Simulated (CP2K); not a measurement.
# KBr (SMILES [K][Br]) at PBE0/def2-TZVPP

Aim: the energy change on altering one bond length of KBr at PBE0/def2-TZVPP, from 2 runs. 

Program for the calculation: CP2K 2026.2.

2 further runs of the same task are left out: 2 that didn't finish.

**1. The system as given**

The species is KBr (2 atoms), meant as a singlet with charge 0. SMILES: `[K][Br]`. The coordinates come from a PBE0-D4/def2-TZVP relaxation.

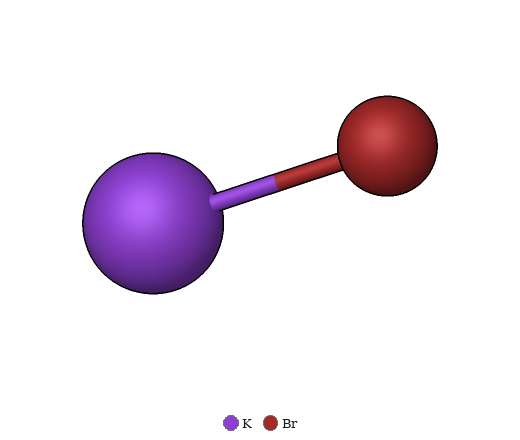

Viewed from a chosen angle; potassium purple, bromine red.

**2. A single-point energy at PBE0/def2-TZVPP**

Contents of gas.inp:

```
&FORCE_EVAL
 METHOD QS
 &DFT
  BASIS_SET_FILE_NAME ./def2_tzvpp.basis
  POTENTIAL_FILE_NAME POTENTIAL
  CHARGE 0
  MULTIPLICITY 1
  &QS
   METHOD GAPW
   EPS_DEFAULT 1.0E-10
  &END QS
  &MGRID
   CUTOFF 280
   REL_CUTOFF 50
   NGRIDS 4
  &END MGRID
  &POISSON
   PERIODIC NONE
   POISSON_SOLVER MULTIPOLE
  &END POISSON
  &SCF
   SCF_GUESS ATOMIC
   EPS_SCF 1.0E-07
   MAX_SCF 100
   ADDED_MOS 5
   &DIAGONALIZATION
    ALGORITHM STANDARD
   &END DIAGONALIZATION
   &MIXING
    METHOD DIRECT_P_MIXING
    ALPHA 0.4
   &END MIXING
  &END SCF
  &XC
   &XC_FUNCTIONAL
    &HYB_GGA_XC_PBEH
    &END HYB_GGA_XC_PBEH
   &END XC_FUNCTIONAL
   &HF
    FRACTION 0.25
    &SCREENING
     EPS_SCHWARZ 1.0E-10
     SCREEN_ON_INITIAL_P F
    &END SCREENING
    &INTERACTION_POTENTIAL
     POTENTIAL_TYPE COULOMB
    &END INTERACTION_POTENTIAL
    &MEMORY
     MAX_MEMORY 1050
    &END MEMORY
   &END HF
  &END XC
  &PRINT
   &MOMENTS
    PERIODIC F
    REFERENCE COM
    MAX_MOMENT 1
   &END MOMENTS
   &MO ON
    ENERGIES T
    OCCUPATION_NUMBERS T
    NDIGITS 6
    &EACH
     QS_SCF 0
    &END EACH
    ADD_LAST NUMERIC
   &END MO
   &LOWDIN ON
   &END LOWDIN
   &HIRSHFELD OFF
   &END HIRSHFELD
   &MO_MOLDEN ON
    NDIGITS 8
   &END MO_MOLDEN
  &END PRINT
 &END DFT
 &SUBSYS
  &CELL
   ABC [angstrom] 11.8 10.3 10.6
   PERIODIC NONE
  &END CELL
  &COORD
   K      1.227000    -0.459700     0.613400
   Br    -1.197500     0.399500    -0.609300
  &END COORD
  &TOPOLOGY
   &CENTER_COORDINATES
   &END CENTER_COORDINATES
  &END TOPOLOGY
  &KIND K
   BASIS_SET def2-TZVPP
   POTENTIAL ALL
   LEBEDEV_GRID 194
   RADIAL_GRID 100
  &END KIND
  &KIND Br
   BASIS_SET def2-TZVPP
   POTENTIAL ALL
   LEBEDEV_GRID 194
   RADIAL_GRID 100
  &END KIND
 &END SUBSYS
&END FORCE_EVAL

&GLOBAL
 PROJECT gas
 RUN_TYPE ENERGY
 PRINT_LEVEL MEDIUM
&END GLOBAL
```

Launch:

```sh
$ OMP_NUM_THREADS=1 cp2k.psmp gas.inp > gas.out
```

Log:

```text
CP2K| version string:                                       CP2K version 2026.2
[...]
 GLOBAL| Method name                                                        CP2K
[...]
 GLOBAL| Run type                                                         ENERGY
[...]
 DFT| Spin restricted Kohn-Sham (RKS) calculation                            RKS
 DFT| Multiplicity                                                             1
[...]
 DFT| Charge                                                                   0
[...]
 FUNCTIONAL| HYB_GGA_XC_PBEH:
[...]
 QS| Method:                                                                GAPW
[...]
 QS| Density cutoff [a.u.]:                                                140.0
[...]
 QS| Relative density cutoff [a.u.]:                                        25.0
[...]
                             - Atoms:                                          2
[...]
                             - Spherical basis functions:                     81
[...]
 Number of electrons:                                                         54
[...]
     1 P_Mix/Diag. 0.40E+00   10.1     0.76018232     -3173.5848210849 -3.17E+03
[...]
    14 DIIS/Diag.  0.36E-07    1.8     0.00000002     -3173.6951235994  3.18E-12
  *** SCF run converged in    14 steps ***
[...]
  Overlap energy of the core charge distribution:               0.00000000000001
  Self energy of the core charge distribution:               -945.72278942192656
  Core Hamiltonian energy:                                  -2430.67242428535565
  Hartree energy:                                             115.46453238108893
  Exchange-correlation energy:                                -15.63444039720488
  Hartree-Fock Exchange energy:                               -30.59593430336643
[...]
                     Mulliken Population Analysis
 #  Atom  Element  Kind  Atomic population                           Net charge
       1     K        1         18.266723                              0.733277
       2     Br       2         35.733277                             -0.733277
 # Total charge                             54.000000                  0.000000
[...]
  Dipole moment [Debye]
    X=  0.9084196E+01 Y= -0.3240589E+01 Z=  0.4603751E+01  Total=     10.6873084
 ENERGY| Total FORCE_EVAL ( QS ) energy [hartree]          -3173.695123599415183
[...]
```

It took 35 s on 1 thread of Arm Neoverse V1, shared host; peak memory 0.76 GiB.

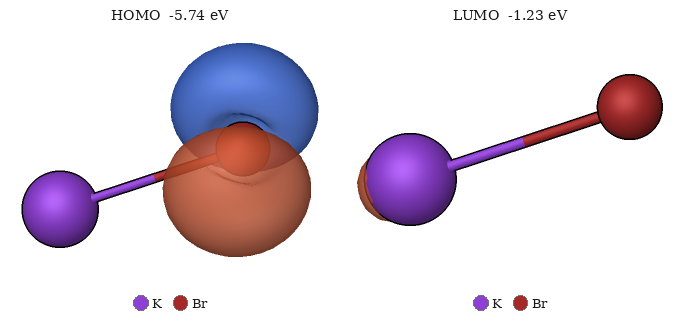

Frontier orbitals of this run, surfaces at ±0.2 Å^-3/2.

**3. The distorted shape at the same level**

Contents of molecule.inp:

```
&GLOBAL
   PROJECT molecule
   RUN_TYPE ENERGY
   PRINT_LEVEL MEDIUM
&END

&FORCE_EVAL
   METHOD Quickstep
   &DFT
      BASIS_SET_FILE_NAME ./def2_tzvpp.basis
      POTENTIAL_FILE_NAME POTENTIAL
      CHARGE 0
      MULTIPLICITY 1
      &QS
         METHOD GAPW
         EPS_DEFAULT 1.0E-10
      &END
      &MGRID
         CUTOFF 280
         REL_CUTOFF 50
         NGRIDS 4
      &END
      &POISSON
         PERIODIC NONE
         POISSON_SOLVER MULTIPOLE
      &END
      &SCF
         SCF_GUESS ATOMIC
         EPS_SCF 1.0E-06
         MAX_SCF 30
         &OT ON
            MINIMIZER DIIS
            PRECONDITIONER FULL_ALL
         &END
         &OUTER_SCF
            EPS_SCF 1.0E-06
            MAX_SCF 5
         &END
      &END
      &XC
         &XC_FUNCTIONAL
            &HYB_GGA_XC_PBEH
            &END
         &END
         &HF
            FRACTION 0.25
            &SCREENING
               EPS_SCHWARZ 1.0E-10
               SCREEN_ON_INITIAL_P F
            &END
            &INTERACTION_POTENTIAL
               POTENTIAL_TYPE COULOMB
            &END
            &MEMORY
               MAX_MEMORY 1050
            &END
         &END
      &END
      &PRINT
         &MOMENTS
            PERIODIC F
            REFERENCE COM
            MAX_MOMENT 1
         &END
         &MO_CUBES
            NLUMO 3
            NHOMO -1
            WRITE_CUBE F
         &END
         &LOWDIN ON
         &END
         &HIRSHFELD OFF
         &END
      &END
   &END
   &SUBSYS
      &CELL
         ABC [angstrom] 12.2 10.4 10.8
         PERIODIC NONE
      &END
      &COORD
         K      1.590706    -0.588591     0.796821
         Br    -1.197500     0.399500    -0.609300
      &END
      &TOPOLOGY
         &CENTER_COORDINATES
         &END
      &END
      &KIND K
         BASIS_SET def2-TZVPP
         POTENTIAL ALL
         LEBEDEV_GRID 194
         RADIAL_GRID 100
      &END
      &KIND Br
         BASIS_SET def2-TZVPP
         POTENTIAL ALL
         LEBEDEV_GRID 194
         RADIAL_GRID 100
      &END
   &END
&END
```

Launch:

```sh
$ OMP_NUM_THREADS=1 cp2k.psmp molecule.inp > molecule.out
```

Log:

```text
CP2K| version string:                                       CP2K version 2026.2
[...]
 GLOBAL| Method name                                                        CP2K
[...]
 GLOBAL| Run type                                                         ENERGY
[...]
 DFT| Spin restricted Kohn-Sham (RKS) calculation                            RKS
 DFT| Multiplicity                                                             1
[...]
 DFT| Charge                                                                   0
[...]
 FUNCTIONAL| HYB_GGA_XC_PBEH:
[...]
 QS| Method:                                                                GAPW
[...]
 QS| Density cutoff [a.u.]:                                                140.0
[...]
 QS| Relative density cutoff [a.u.]:                                        25.0
[...]
                             - Atoms:                                          2
[...]
                             - Spherical basis functions:                     81
[...]
 Number of electrons:                                                         54
[...]
     1 OT DIIS     0.15E+00   10.3     0.39674064     -3135.9344855886 -3.14E+03
[...]
    10 OT DIIS     0.15E+00    2.0     0.00000022     -3173.6857563505  3.71E-09
  *** SCF run converged in    10 steps ***
[...]
  Overlap energy of the core charge distribution:               0.00000000000000
  Self energy of the core charge distribution:               -945.72278942192656
  Core Hamiltonian energy:                                  -2430.74083817104247
  Hartree energy:                                             115.52172629199927
  Exchange-correlation energy:                                -15.61246412077061
  Hartree-Fock Exchange energy:                               -30.58997370383323
[...]
                     Mulliken Population Analysis
 #  Atom  Element  Kind  Atomic population                           Net charge
       1     K        1         18.245832                              0.754168
       2     Br       2         35.754168                             -0.754168
 # Total charge                             54.000000                  0.000000
[...]
  Dipole moment [Debye]
    X=  0.1083150E+02 Y= -0.3865338E+01 Z=  0.5489818E+01  Total=     12.7436348
[...]
 HOMO - LUMO gap [eV] :    3.785435
 ENERGY| Total FORCE_EVAL ( QS ) energy [hartree]          -3173.685756350494103
[...]
```

Run time: 91 s. Hardware: 1 thread of Arm Neoverse V1, shared host; peak memory 0.84 GiB.

**4. Outcome**

At PBE0/def2-TZVPP:

```
                                                          quantity           value
                                         first shape: total energy  -3173.69512 Eh
                                        first shape: dipole moment         10.69 D
                                          first shape: HOMO energy        -5.74 eV
                                          first shape: LUMO energy        -1.23 eV
                                        first shape: HOMO–LUMO gap         4.51 eV
                                     distorted shape: total energy  -3173.68576 Eh
                                    distorted shape: dipole moment         12.74 D
                                      distorted shape: HOMO energy        -5.31 eV
                                      distorted shape: LUMO energy        -1.52 eV
                                    distorted shape: HOMO–LUMO gap         3.79 eV
energy change with the K1–Br2 bond stretched from 2.848 to 3.275 Å        0.255 eV
```

With the K1–Br2 bond stretched from 2.848 to 3.275 Å the energy rises by 0.25 eV (24.6 kJ/mol).
